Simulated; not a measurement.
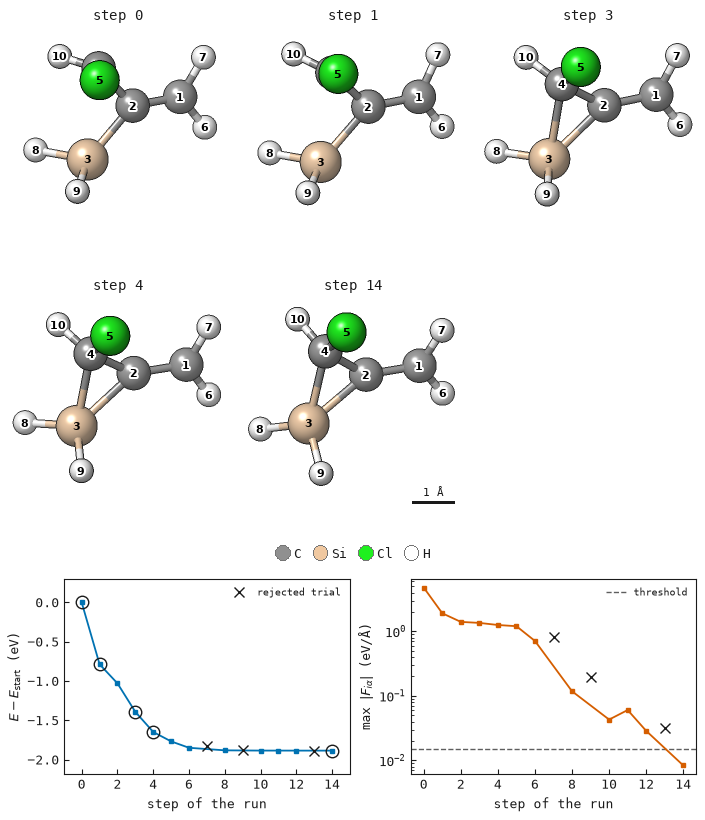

Frames of a relaxation of C₃H₅ClSi, marked on the history of the run. A ball-and-stick model, seen from a free direction.

The run was meant to prepare an end point of a later path (torsion) calculation, from a guessed geometry; whether the relaxed structure still is that end point isn't judged here.

Level of theory: RKS PBE-D4/def2-SVP.

Input
```yaml
crystal:
  periodic: [false, false, false]
  atoms:
    - { symbol: C, position_ang: [-0.0107, 1.6741, 0.3195] }
    - { symbol: C, position_ang: [0.0306, 0.407, 0.0746] }
    - { symbol: Si, position_ang: [-0.0591, -0.9932, 1.0342] }
    - { symbol: C, position_ang: [0.3042, -0.2578, -1.1464] }
    - { symbol: Cl, position_ang: [-1.2139, -0.9777, -1.9583] }
    - { symbol: H, position_ang: [-0.2146, 2.1423, 1.301] }
    - { symbol: H, position_ang: [0.0361, 2.4334, -0.507] }
    - { symbol: H, position_ang: [1.2911, -1.7124, 1.2213] }
    - { symbol: H, position_ang: [-1.1885, -1.8889, 0.9679] }
    - { symbol: H, position_ang: [1.108, -0.8779, -1.3038] }
basis:
  gaussian: { orbitals: def2-SVP }
hamiltonian:
  xc: pbe
  dispersion: d4
relax:
  f_tol: 0.015
  max_steps: 40
output:
  orbitals: {}
```

Command:
```bash
dft run input.yaml --threads 2 --pin off --max-ram 3072MiB --backend cpu --events-out ev --progress --plain --runs-dir out
```

**Describe the path.**

Cl5 moves most after the best rigid fit: 0.53 Å. Largest moves by element: Cl 0.53 Å, H 0.44 Å, Si 0.38 Å, C 0.38 Å. Among the contacts that change: Si3–C4 2.330 → 1.910 Å, C2–Si3 1.700 → 1.852 Å, Si3–Cl5 3.208 → 3.328 Å, C4–H10 1.027 → 1.108 Å. Among the angles between lasting bonds that change: Si3–C2–C4 96.3° → 68.7°, C1–C2–Si3 134.4° → 149.5°, C2–C4–H10 124.5° → 115.1°. After 11 accepted moves (14 points after the start) the energy has fallen by 1.884 eV. The largest force component goes from 4.8 to 0.0084 eV/Å. The line search rejected the trial steps at points 7, 9, 13 of the run, counted from 0. From step 0 to 1: Cl5 moves most (0.19 Å), energy −0.786 eV. From step 1 to 3: C and Cl atoms move most (0.31 Å), energy −0.606 eV. From step 3 to 4: H9 moves most (0.20 Å), energy −0.255 eV. From step 4 to 14: H9 moves most (0.20 Å), energy −0.237 eV.

Cost: the PBE-D4/def2-SVP relaxation behind this (10 atoms in its input) needed 51 s (wall time) on 2 threads of Arm Neoverse N1, with a peak memory of 0.15 GiB. The host was shared with other jobs. The program was a development build.
